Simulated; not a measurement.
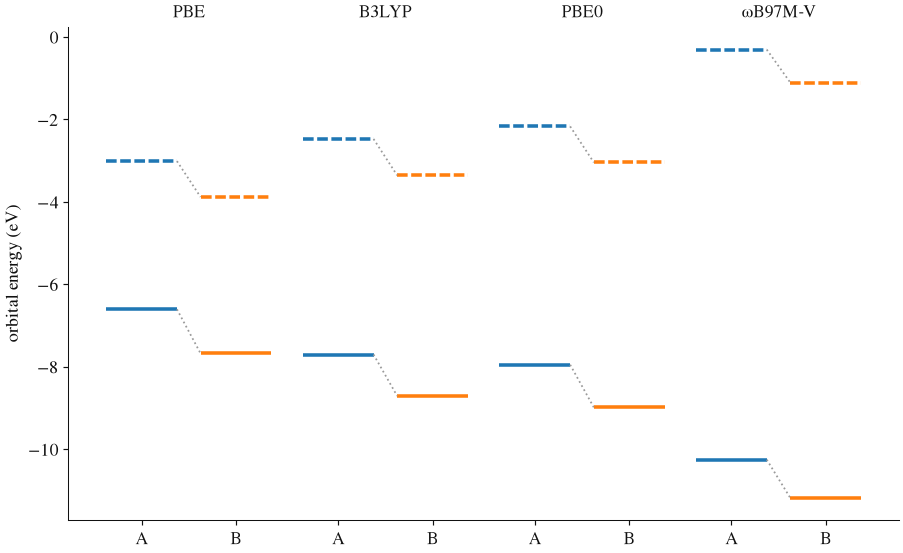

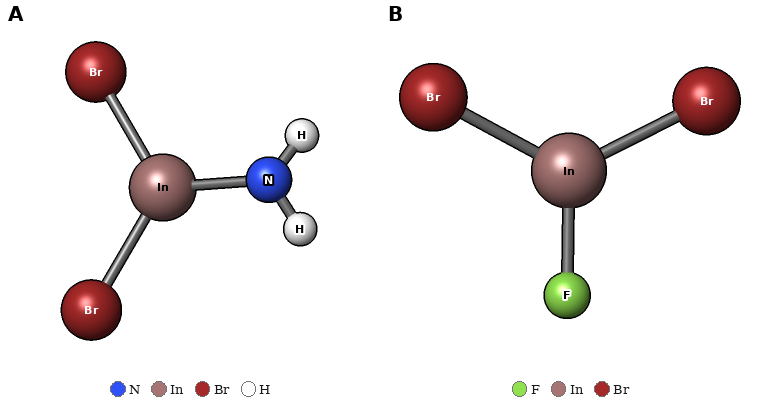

One change: A, InNH₂Br₂ (SMILES [NH2][In]([Br])[Br]), becomes B, InBr₂F (SMILES [F][In]([Br])[Br]). NH₂ on In is replaced by F. HOMO (solid) and LUMO (dashed) computed in def2-TZVPP at PBE0-D4/def2-TZVP geometries, both minima by their frequencies, gas phase.

What does the change do to HOMO and LUMO?

PBE: the HOMO falls by 1.07 eV, the LUMO falls by 0.87 eV, and the separation goes from 3.59 to 3.79 eV. B3LYP: the HOMO falls by 1.00 eV, the LUMO falls by 0.88 eV, and the separation goes from 5.23 to 5.35 eV. PBE0: the HOMO falls by 1.03 eV, the LUMO falls by 0.87 eV, and the separation goes from 5.78 to 5.94 eV. ωB97M-V: the HOMO falls by 0.93 eV, the LUMO falls by 0.80 eV, and the separation goes from 9.95 to 10.08 eV.

Do the functionals agree on the effect?

They agree on the direction for both levels; the HOMO shift lies between −1.07 and −0.93 eV and the LUMO shift between −0.88 and −0.80 eV, while the separations themselves differ by up to 6.4 eV between functionals.

Known limits of this run: core potentials past krypton; spin-orbit coupling is left out, and with In it can shift these values.
